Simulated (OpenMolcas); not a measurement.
# [C2H4]+ (SMILES [CH2][CH2+]): a chain of runs

We compute a series of 19 runs (UHF/ANO-S-MB, CASSCF(5,5)/ANO-S-VDZ, SC-NEVPT2(5,5)/ANO-S-VDZ, MRCI(5,5)/ANO-S-VDZ, CASPT2[IPEA 0](5,5)/ANO-S-VDZ, MC-PDFT[tOPBE](5,5)/ANO-S-VDZ, MC-PDFT[ftrevPBE](5,5)/ANO-S-VDZ, DMRG(5,5)/ANO-S-VDZ, and more) of C2H4. 

The calculation is run with OpenMolcas 26.06.

1 further run of the same task is left out (for a known fault of the program).

### 1 The structure to begin with

[C2H4]+ has 6 atoms, charge +1, and is taken as a doublet. As SMILES, `[CH2][CH2+]`. The shape is that of a GFN2-xTB optimisation. This is one conformer, not always the lowest.

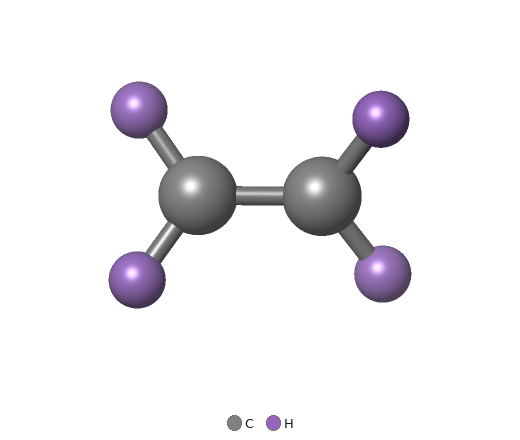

The structure, seen from a chosen angle (carbon grey, hydrogen purple).

### 2 The energy at UHF/ANO-S-MB (run 1)

The input, step1.input:

```
&GATEWAY
 Coord
 6
 angstrom
 C       -0.161720      -0.630520      -0.058830
 C        0.161070       0.630500       0.058990
 H       -1.053630      -1.096470       0.377870
 H        0.421130      -1.380370      -0.609050
 H        0.716390       1.210870      -0.688350
 H       -0.083230       1.265990       0.919370
 Basis=ANO-S-MB
 Group=NoSym

&SEWARD

&SCF
 UHF
 Charge=1
 Spin=2
 PrOrbitals=1 2
```

On the command line:

```sh
$ export MOLCAS_MEM=1860
$ pymolcas step1.input > step1.log
```

Log:

```text
--- Start Module: gateway ---
[...]
--- Stop Module: gateway /rc=_RC_ALL_IS_WELL_ ---
--- Start Module: seward ---
[...]
      Basis functions           14
--- Stop Module: seward /rc=_RC_ALL_IS_WELL_ ---
--- Start Module: scf ---
[...]
       Convergence after  14 Iterations
[...]
::    Total SCF energy                                -77.3693700502
[...]
      Total spin, S                                     0.5053576128
[...]
      Total electronic charge=   15.000000
      Total            charge=    1.000000
[...]
      Dipole Moment (debye):
      Origin of the operator (angstrom)=   -0.0003   -0.0000    0.0001
                   X=  2.3797E-03               Y= -3.4442E-04               Z= -1.1069E-03           Total=  2.6470E-03
      Center of Charge (angstrom)
[...]
--- Stop Module: scf /rc=_RC_ALL_IS_WELL_ ---
[...]
```

It took 2.5 s on 1 thread of Arm Neoverse V2, shared host; peak memory 0.37 GiB.

### 3 The energy at CASSCF(5,5)/ANO-S-VDZ (run 2)

The input, step2.inp:

```
&GATEWAY
  Coord
  6
  angstrom
  C       -0.161720      -0.630520      -0.058830
  C        0.161070       0.630500       0.058990
  H       -1.053630      -1.096470       0.377870
  H        0.421130      -1.380370      -0.609050
  H        0.716390       1.210870      -0.688350
  H       -0.083230       1.265990       0.919370
  Basis = ANO-S-MB
  Group = NoSym

&SEWARD

&RASSCF
  FileOrb = $CurrDir/step1.UnaOrb
  Alter = 4
  1 4 6
  1 5 7
  1 9 11
  1 10 14
  Spin = 2
  Nactel = 5 0 0
  Inactive = 5
  Ras2 = 5
  OrbListing = Nothing
>>> COPY $Project.RunFile RUNFIL1
>>> COPY $Project.RasOrb INPORB

&GATEWAY
  Coord
  6
  angstrom
  C       -0.161720      -0.630520      -0.058830
  C        0.161070       0.630500       0.058990
  H       -1.053630      -1.096470       0.377870
  H        0.421130      -1.380370      -0.609050
  H        0.716390       1.210870      -0.688350
  H       -0.083230       1.265990       0.919370
  Basis = ANO-S-VDZ
  Group = NoSym

&SEWARD
>>> COPY $Project.RunFile RUNFIL2

&EXPBAS

&RASSCF
  FileOrb = $Project.ExpOrb
  Spin = 2
  Nactel = 5 0 0
  Inactive = 5
  Ras2 = 5
  OrbListing = NoCore
```

On the command line:

```sh
$ export MOLCAS_MEM=1860
$ pymolcas step2.inp > step2.log
```

Log:

```text
--- Start Module: gateway ---
[...]
--- Stop Module: gateway /rc=_RC_ALL_IS_WELL_ ---
[...]
      Basis functions           14
[...]
      Number of active orbitals                  5
[...]
      Spin quantum number                      0.5
[...]
      Active orbitals                            5
[...]
      Number of CSFs                            75
[...]
      Number of root(s) required                 1
[...]
      Convergence after 31 iterations
[...]
      printout of CI-coefficients larger than  0.05 for root  1
      energy=     -77.394731
      conf/sym  11111     Coeff  Weight
             1  22u00  -0.99143 0.98294
            30  20u20  -0.05424 0.00294
            36  uduud  -0.06583 0.00433
            41  02u02  -0.06456 0.00417
      Natural orbitals and occupation numbers for root  1
      sym 1:   1.981404   1.985736   0.999718   0.016381   0.016762
      ************************************************************************************************************************
      *                                                    Final results                                                     *
[...]
::    RASSCF root number  1 Total energy:    -77.39473133
[...]
      Basis functions           26
[...]
--- Start Module: expbas ---
[...]
--- Stop Module: expbas /rc=_RC_ALL_IS_WELL_ ---
--- Start Module: rasscf ---
[...]
      Convergence after 13 iterations
[...]
      Natural orbitals and occupation numbers for root  1
      sym 1:   1.978802   1.982975   0.999811   0.018956   0.019456
      ************************************************************************************************************************
      *                                                    Final results                                                     *
[...]
::    RASSCF root number  1 Total energy:    -77.69010349
[...]
      Total electronic charge=   15.000000
      Total            charge=    1.000000
[...]
      Dipole Moment (debye):
      Origin of the operator (angstrom)=   -0.0003   -0.0000    0.0001
                   X=  2.4180E-02               Y=  9.0237E-02               Z=  8.1425E-03           Total=  9.3775E-02
      Center of Charge (angstrom)
[...]
--- Stop Module: rasscf /rc=_RC_ALL_IS_WELL_ ---
[...]
```

Wall time 4.5 s (1 thread of Arm Neoverse V2, shared host); peak memory 0.37 GiB.

Runs 3 to 5 aren't shown in full; the table further down has their settings and results.

### 4 A single-point energy at MC-PDFT[tOPBE](5,5)/ANO-S-VDZ (run 6)

The input, step6.inp:

```
* C2H4 MC-PDFT
>>> EXPORT MOLCAS_PRINT=2
&GATEWAY
Coord
6
angstrom
C       -0.161720      -0.630520      -0.058830
C        0.161070       0.630500       0.058990
H       -1.053630      -1.096470       0.377870
H        0.421130      -1.380370      -0.609050
H        0.716390       1.210870      -0.688350
H       -0.083230       1.265990       0.919370
Basis=ANO-S-VDZ
Group=NoSym
&SEWARD
&RASSCF
FileOrb=$CurrDir/step2.RasOrb
Spin=2
Nactel=5 0 0
Inactive=5
Ras2=5
OrbListing=NoCore
&MCPDFT
KSDFT=T:OPBE
```

On the command line:

```sh
$ export MOLCAS_MEM=1860
$ pymolcas step6.inp > step6.log
```

Log:

```text
--- Start Module: gateway ---
[...]
--- Stop Module: gateway /rc=_RC_ALL_IS_WELL_ ---
[...]
      Basis functions           26
[...]
--- Start Module: rasscf ---
[...]
      Number of active orbitals                  5
[...]
      Spin quantum number                      0.5
[...]
      Active orbitals                            5
[...]
      Number of CSFs                            75
[...]
      Number of root(s) required                 1
[...]
      Convergence after  4 iterations
[...]
      printout of CI-coefficients larger than  0.05 for root  1
      energy=     -77.690103
      conf/sym  11111     Coeff  Weight
             1  22u00  -0.99011 0.98031
            30  20u20  -0.05974 0.00357
            36  uduud  -0.07244 0.00525
            41  02u02  -0.06900 0.00476
      Natural orbitals and occupation numbers for root  1
      sym 1:   1.978803   1.982975   0.999811   0.018955   0.019456
      ************************************************************************************************************************
      *                                                    Final results                                                     *
[...]
::    RASSCF root number  1 Total energy:    -77.69010349
[...]
      Total electronic charge=   15.000000
      Total            charge=    1.000000
[...]
      Dipole Moment (debye):
      Origin of the operator (angstrom)=   -0.0003   -0.0000    0.0001
                   X=  2.4158E-02               Y=  9.0149E-02               Z=  8.1343E-03           Total=  9.3684E-02
      Center of Charge (angstrom)
[...]
--- Stop Module: rasscf /rc=_RC_ALL_IS_WELL_ ---
[...]
--- Start Module: mcpdft ---
[...]
 ###    WARNING: Deprecation warning: KSDF should be replaced                ###
 ###    with FUNC keyword                                                    ###
 ###############################################################################
[...]
::    MCPDFT root number  1 Total energy:    -78.13368946
--- Stop Module: mcpdft /rc=_RC_ALL_IS_WELL_ ---
[...]
```

Run time: 2.9 s. Hardware: 1 thread of Arm Neoverse V2, shared host; peak memory 0.37 GiB.

Runs 7 to 18 aren't shown in full; the table further down has their settings and results.

### 5 A single-point energy at RASSCF(5,5)/ANO-S-VDZ (run 19)

The input, step19.inp:

```
&GATEWAY
 Coord
 6
 angstrom
 C       -0.161720      -0.630520      -0.058830
 C        0.161070       0.630500       0.058990
 H       -1.053630      -1.096470       0.377870
 H        0.421130      -1.380370      -0.609050
 H        0.716390       1.210870      -0.688350
 H       -0.083230       1.265990       0.919370
 Basis = ANO-S-VDZ
 Group = NoSym

&SEWARD

&RASSCF
 FileOrb = $CurrDir/step2.RasOrb
 Spin = 2
 Nactel = 5 2 0
 Inactive = 5
 Ras1 = 1
 Ras2 = 4
 OrbListing = NoCore
```

On the command line:

```sh
$ export MOLCAS_MEM=1860
$ pymolcas step19.inp > step19.log
```

Log:

```text
--- Start Module: gateway ---
[...]
--- Stop Module: gateway /rc=_RC_ALL_IS_WELL_ ---
--- Start Module: seward ---
[...]
      Basis functions           26
--- Stop Module: seward /rc=_RC_ALL_IS_WELL_ ---
--- Start Module: rasscf ---
[...]
      Number of active orbitals                  5
[...]
      Spin quantum number                      0.5
[...]
      Active orbitals                            5
[...]
      Number of CSFs                            75
[...]
      Number of root(s) required                 1
[...]
      Convergence after  4 iterations
[...]
      printout of CI-coefficients larger than  0.05 for root  1
      energy=     -77.690103
      conf/sym  11111     Coeff  Weight
             1  22u00  -0.99011 0.98031
            30  20u20  -0.05974 0.00357
            36  uduud  -0.07244 0.00525
            41  02u02  -0.06900 0.00476
      Natural orbitals and occupation numbers for root  1
      sym 1:   1.978803   1.982975   0.999811   0.018955   0.019456
      ************************************************************************************************************************
      *                                                    Final results                                                     *
[...]
::    RASSCF root number  1 Total energy:    -77.69010349
[...]
      Total electronic charge=   15.000000
      Total            charge=    1.000000
[...]
      Dipole Moment (debye):
      Origin of the operator (angstrom)=   -0.0003   -0.0000    0.0001
                   X=  2.4165E-02               Y=  9.0176E-02               Z=  8.1368E-03           Total=  9.3711E-02
      Center of Charge (angstrom)
[...]
--- Stop Module: rasscf /rc=_RC_ALL_IS_WELL_ ---
[...]
```

Run time: 1.7 s. Hardware: 1 thread of Arm Neoverse V2, shared host; peak memory 0.37 GiB.

### 6 The series

```csv
run,level,task,imaginary shift,partner,energy (Eh),wall time
1,UHF/ANO-S-MB,energy,–,base,-77.369370,2.5 s
2,"CASSCF(5,5)/ANO-S-VDZ",energy,–,base,-77.690103,4.5 s
3,"SC-NEVPT2(5,5)/ANO-S-VDZ (pt2 variant SC-NEVPT2)",energy,–,C1–H4 1.65 Å,-77.718649,3 s
4,"MRCI(5,5)/ANO-S-VDZ",energy,–,base,-77.804917,13 s
5,"CASPT2[IPEA 0](5,5)/ANO-S-VDZ (ipea shift 0 Eh, pt2 variant SS, sigma2 shift 0.3)",energy,–,base,-77.790579,2.4 s
6,"MC-PDFT[tOPBE](5,5)/ANO-S-VDZ",energy,–,base,-78.133689,2.9 s
7,"CASPT2[IPEA 0](5,5)/ANO-S-VDZ (ipea shift 0 Eh, pt2 variant SS)",energy,0.1,base,-77.790578,2 s
8,"CASSCF(5,5)/ANO-S-VDZ (root 1)",gradient,–,base,-77.690103,2.4 s
9,"CASPT2[IPEA 0](5,5)/ANO-S-VDZ (ipea shift 0 Eh, pt2 variant SS)",energy,0.2,base,-77.790563,1.9 s
10,"MC-PDFT[ftrevPBE](5,5)/ANO-S-VDZ (hybrid share 0.25)",energy,–,base,-78.058941,2.3 s
11,"CASPT2[IPEA 0](5,5)/ANO-S-VDZ (ipea shift 0 Eh, pt2 variant SS)",scan,0.2,base,-77.790564,16 s
12,"DMRG(5,5)/ANO-S-VDZ (bond dimension 16)",energy,–,base,-77.690103,3.6 s
13,"CASSCF(5,5)/ANO-S-VDZ",optimise,–,base,-77.706486,20 s
14,"CASPT2(5,5)/ANO-S-VDZ (ipea shift 0.25 Eh, pt2 variant SS, real shift 0.3 Eh)",energy,–,rattled,-77.740053,2 s
15,"SC-NEVPT2(5,5)/ANO-S-VDZ (pt2 variant SC-NEVPT2)",energy,–,base,-77.785132,1.8 s
16,"CASPT2[IPEA 0](5,5)/ANO-S-VDZ (ipea shift 0 Eh, pt2 variant SS)",scan,0.2,base,-77.790564,15 s
17,"CASPT2[IPEA 0.15](5,5)/ANO-S-VDZ (ipea shift 0.15 Eh, pt2 variant SS)",energy,0.1,base,-77.788638,1.8 s
18,"CASSCF(5,5)/ANO-S-VDZ (population LoProp)",energy,–,base,-77.690103,1.9 s
19,"RASSCF(5,5)/ANO-S-VDZ",energy,–,base,-77.690103,1.7 s
```

### 7 Outcome

| quantity | value |
| --- | --- |
| run 19, RASSCF(5,5)/ANO-S-VDZ: total energy | -77.69010 Eh |
| energy change with the C1–H4 bond stretched from 1.098 to 1.646 Å | 1.809 eV |

What this shows: With the C1–H4 bond stretched from 1.098 to 1.646 Å the energy rises by 1.81 eV (42 kcal/mol). The first shape isn't relaxed at this level, so the change isn't measured from a minimum. In run 1 the basis is minimal, so the values are rough. All runs together took 100 s, the longest 20 s.
